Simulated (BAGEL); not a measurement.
**One shape, several levels: doublet CH3FOSi+**

Aim: a comparison of 3 runs (UHF/STO-3G, ROHF/6-31G*, ROHF/6-311+G**) of doublet CH3FOSi+. 

Program for the calculation: BAGEL 1.2.2.

## (1) The molecule

CH3FOSi+: 7 atoms, total charge +1, spin state doublet. As SMILES of the parent species, `CO[Si]F`. The coordinates come from a PBE0-D4/def2-TZVP relaxation. This is one conformer, not always the lowest. That shape belongs to the parent species and isn't relaxed for this state.

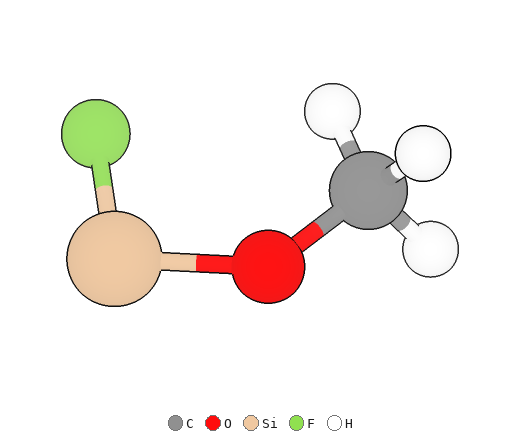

The structure, seen from a chosen angle (carbon grey, oxygen red, silicon light orange, fluorine green, hydrogen white).

## (2) The energy at UHF/STO-3G (density fitting with qzvpp-jkfit) (run 1)

Input file hf.json:

```json
{ "bagel": [

{
  "title": "molecule",
  "basis": "sto-3g",
  "df_basis": "qzvpp-jkfit",
  "angstrom": true,
  "geometry": [
    { "atom": "C", "xyz": [   -0.503600,    0.227100,    0.591000 ] },
    { "atom": "O", "xyz": [    0.658100,    0.670200,   -0.085400 ] },
    { "atom": "Si", "xyz": [    1.551000,    0.028500,   -1.285700 ] },
    { "atom": "F", "xyz": [    0.775300,   -1.362500,   -1.591300 ] },
    { "atom": "H", "xyz": [   -0.842000,   -0.740100,    0.213800 ] },
    { "atom": "H", "xyz": [   -0.282000,    0.142900,    1.656600 ] },
    { "atom": "H", "xyz": [   -1.295700,    0.965900,    0.455500 ] }
  ]
},
{ "title": "uhf", "charge": 1, "nopen": 1 },
{ "title": "print", "file": "orbitals.molden", "orbitals": true }

]}
```

Run with:

```console
$ BAGEL_NUM_THREADS=1 BAGEL hf.json > hf.out
```

What it wrote:

```text
* using 1 threads per process

  ===============================================================
  ===============================================================

  *** Geometry ***

  { "atom" : "C", "xyz" : [     -0.951666,      0.429157,      1.116828 ] },
  { "atom" : "O", "xyz" : [      1.243629,      1.266494,     -0.161383 ] },
  { "atom" : "Si", "xyz" : [      2.930965,      0.053857,     -2.429621 ] },
  { "atom" : "F", "xyz" : [      1.465105,     -2.574752,     -3.007121 ] },
  { "atom" : "H", "xyz" : [     -1.591149,     -1.398586,      0.404023 ] },
  { "atom" : "H", "xyz" : [     -0.532903,      0.270042,      3.130520 ] },
  { "atom" : "H", "xyz" : [     -2.448518,      1.825286,      0.860770 ] },

  Number of auxiliary basis functions:      411

  Since a DF basis is specified, we compute 2- and 3-index integrals:
    o Being stored without compression. Storage requirement is 0.002 GB

  Number of basis functions:       27
  Number of electrons      :       40

    * METHOD: MOLECULE                             0.12

  *** Open-shell HF ***

  === Nuclear Repulsion ===
   163.0595338348

      * DIIS with orbital gradients will be used.

  === UHF iteration (sto-3g) ===
      0       -496.29052172          0.03900669           0.03
      1       -496.39891009          0.01609923           0.03
      2       -496.41376097          0.00574479           0.03
      3       -496.41657148          0.00159496           0.03
      4       -496.41782101          0.00101804           0.03
      5       -496.41835465          0.00072322           0.03
      6       -496.41904974          0.00037097           0.02
      7       -496.41924837          0.00018495           0.03
      8       -496.41929842          0.00007647           0.02
      9       -496.41930588          0.00005020           0.02
[... 12 lines of this table left out ...]
     22       -496.41930983          0.00000005           0.03
     23       -496.41930983          0.00000003           0.03
     24       -496.41930983          0.00000001           0.03
     25       -496.41930983          0.00000001           0.03
    * SCF iteration converged.

    * S^2 (UHF) is 0.7890

    * Permanent dipole moment:
           (   -1.063462,    -0.292289,     0.698600) a.u.

    * METHOD: UHF                                  0.74

    * METHOD: PRINT                                0.00

  ===============================================================
```

It took 0.99 s on 1 thread of Arm Neoverse V1, shared host; peak memory 0.081 GiB.

## (3) The energy at ROHF/6-31G(d) (density fitting with qzvpp-jkfit, spherical functions) (run 2)

Input file job.json:

```json
{ "bagel": [

{
  "title": "molecule",
  "basis": "6-31gs.json",
  "df_basis": "qzvpp-jkfit",
  "angstrom": true,
  "geometry": [
    { "atom": "C", "xyz": [      -0.503600,       0.227100,       0.591000 ] },
    { "atom": "O", "xyz": [       0.658100,       0.670200,      -0.085400 ] },
    { "atom": "Si", "xyz": [       1.551000,       0.028500,      -1.285700 ] },
    { "atom": "F", "xyz": [       0.775300,      -1.362500,      -1.591300 ] },
    { "atom": "H", "xyz": [      -0.842000,      -0.740100,       0.213800 ] },
    { "atom": "H", "xyz": [      -0.282000,       0.142900,       1.656600 ] },
    { "atom": "H", "xyz": [      -1.295700,       0.965900,       0.455500 ] }
  ]
},

{
  "title": "rohf",
  "charge": 1,
  "nopen": 1
},

{
  "title": "print",
  "file": "orbitals.molden",
  "orbitals": true
}

]}
```

The basis set 6-31G* is read from a file made from the Basis Set Exchange's data (not shown).

Run with:

```console
$ BAGEL_NUM_THREADS=1 BAGEL job.json > job.out
```

What it wrote:

```text
* using 1 threads per process

  ===============================================================
  ===============================================================

  *** Geometry ***

  { "atom" : "C", "xyz" : [     -0.951666,      0.429157,      1.116828 ] },
  { "atom" : "O", "xyz" : [      1.243629,      1.266494,     -0.161383 ] },
  { "atom" : "Si", "xyz" : [      2.930965,      0.053857,     -2.429621 ] },
  { "atom" : "F", "xyz" : [      1.465105,     -2.574752,     -3.007121 ] },
  { "atom" : "H", "xyz" : [     -1.591149,     -1.398586,      0.404023 ] },
  { "atom" : "H", "xyz" : [     -0.532903,      0.270042,      3.130520 ] },
  { "atom" : "H", "xyz" : [     -2.448518,      1.825286,      0.860770 ] },

  Number of auxiliary basis functions:      411

  Since a DF basis is specified, we compute 2- and 3-index integrals:
    o Being stored without compression. Storage requirement is 0.014 GB

  Number of basis functions:       66
  Number of electrons      :       40

    * METHOD: MOLECULE                             0.16

  *** Open-shell HF ***

  === Nuclear Repulsion ===
   163.0595338348

      * DIIS with orbital gradients will be used.

  === ROHF iteration (6-31gs.json) ===
      0       -502.29681522          0.05102139           0.07
      1       -502.44499170          0.03802499           0.07
      2       -502.50309126          0.02617555           0.07
      3       -502.55558668          0.00160532           0.07
      4       -502.55630555          0.00087670           0.07
      5       -502.55657046          0.00028989           0.07
      6       -502.55663368          0.00011260           0.07
      7       -502.55665423          0.00004811           0.07
      8       -502.55665970          0.00001614           0.07
      9       -502.55666098          0.00000606           0.07
     10       -502.55666091          0.00000329           0.07
     11       -502.55666088          0.00000102           0.07
     12       -502.55666083          0.00000050           0.07
     13       -502.55666083          0.00000019           0.07
     14       -502.55666082          0.00000007           0.07
     15       -502.55666082          0.00000002           0.07
     16       -502.55666082          0.00000001           0.07
     17       -502.55666082          0.00000001           0.07
    * SCF iteration converged.

    * S^2 (ROHF) is 0.7500

    * Permanent dipole moment:
           (   -1.214544,    -0.548421,     0.649427) a.u.

    * METHOD: ROHF                                 1.37

    * METHOD: PRINT                                0.01

  ===============================================================
```

Run time: 1.7 s. Hardware: 1 thread of Arm Neoverse V1, shared host; peak memory 0.084 GiB.

## (4) A single-point energy at ROHF/6-311+G(d,p) (density fitting with qzvpp-jkfit) (run 3)

hf.json: that of step 2 with these lines changed.

```diff
@@ -4,5 +4,5 @@
   "title": "molecule",
-  "basis": "sto-3g",
+  "basis": "6-311+gss.json",
   "df_basis": "qzvpp-jkfit",
-  "angstrom": true,
+  "angstrom": "true",
   "geometry": [
@@ -17,4 +17,12 @@
 },
-{ "title": "uhf", "charge": 1, "nopen": 1 },
-{ "title": "print", "file": "orbitals.molden", "orbitals": true }
+{
+  "title": "rohf",
+  "charge": 1,
+  "nopen": 1
+},
+{
+  "title": "print",
+  "file": "orbitals.molden",
+  "orbitals": "true"
+}
```

The basis set 6-311+G** is read from a file made from the Basis Set Exchange's data (not shown).

Run with:

```console
$ BAGEL_NUM_THREADS=1 BAGEL hf.json > hf.out
```

What it wrote:

```text
* using 1 threads per process

  ===============================================================
  ===============================================================

  *** Geometry ***

  { "atom" : "C", "xyz" : [     -0.951666,      0.429157,      1.116828 ] },
  { "atom" : "O", "xyz" : [      1.243629,      1.266494,     -0.161383 ] },
  { "atom" : "Si", "xyz" : [      2.930965,      0.053857,     -2.429621 ] },
  { "atom" : "F", "xyz" : [      1.465105,     -2.574752,     -3.007121 ] },
  { "atom" : "H", "xyz" : [     -1.591149,     -1.398586,      0.404023 ] },
  { "atom" : "H", "xyz" : [     -0.532903,      0.270042,      3.130520 ] },
  { "atom" : "H", "xyz" : [     -2.448518,      1.825286,      0.860770 ] },

  Number of auxiliary basis functions:      411

  Since a DF basis is specified, we compute 2- and 3-index integrals:
    o Being stored without compression. Storage requirement is 0.043 GB

  Number of basis functions:      114
  Number of electrons      :       40

    * METHOD: MOLECULE                             0.20

  *** Open-shell HF ***

  === Nuclear Repulsion ===
   163.0595338348

      * DIIS with orbital gradients will be used.

  === ROHF iteration (6-311+gss.json) ===
      0       -502.20699501          0.05881378           0.14
      1       -502.39020529          0.05225054           0.14
      2       -502.50531661          0.03785629           0.14
      3       -502.63540911          0.00215171           0.14
      4       -502.63682556          0.00113640           0.14
      5       -502.63734343          0.00042849           0.14
      6       -502.63748507          0.00017730           0.14
      7       -502.63752614          0.00007050           0.15
      8       -502.63753730          0.00002764           0.15
      9       -502.63754048          0.00001592           0.15
     10       -502.63754141          0.00000525           0.15
     11       -502.63754132          0.00000225           0.15
     12       -502.63754118          0.00000106           0.15
     13       -502.63754118          0.00000038           0.15
     14       -502.63754116          0.00000016           0.14
     15       -502.63754116          0.00000007           0.14
     16       -502.63754116          0.00000004           0.14
     17       -502.63754116          0.00000002           0.14
     18       -502.63754116          0.00000001           0.14
     19       -502.63754116          0.00000000           0.14
    * SCF iteration converged.

    * S^2 (ROHF) is 0.7500

    * Permanent dipole moment:
           (   -1.236343,    -0.595559,     0.635333) a.u.

    * METHOD: ROHF                                 3.09

    * METHOD: PRINT                                0.03

  ===============================================================
```

It took 3.6 s on 1 thread of Arm Neoverse V1, shared host; peak memory 0.13 GiB.

## (5) Overview of the runs

```csv
run,level,energy (Eh),⟨S²⟩,wall time
1,UHF/STO-3G (density fitting with qzvpp-jkfit),-496.419310,0.789,0.99 s
2,"ROHF/6-31G* (density fitting with qzvpp-jkfit, spherical functions)",-502.556661,0.750,1.7 s
3,ROHF/6-311+G** (density fitting with qzvpp-jkfit),-502.637541,0.750,3.6 s
```

## (6) Results

```
           quantity          value
run 3: total energy  -502.63754 Eh
        run 3: ⟨S²⟩          0.750
```

In run 1 the basis is minimal, so the values are rough. All runs together took 6.3 s, the longest 3.6 s.
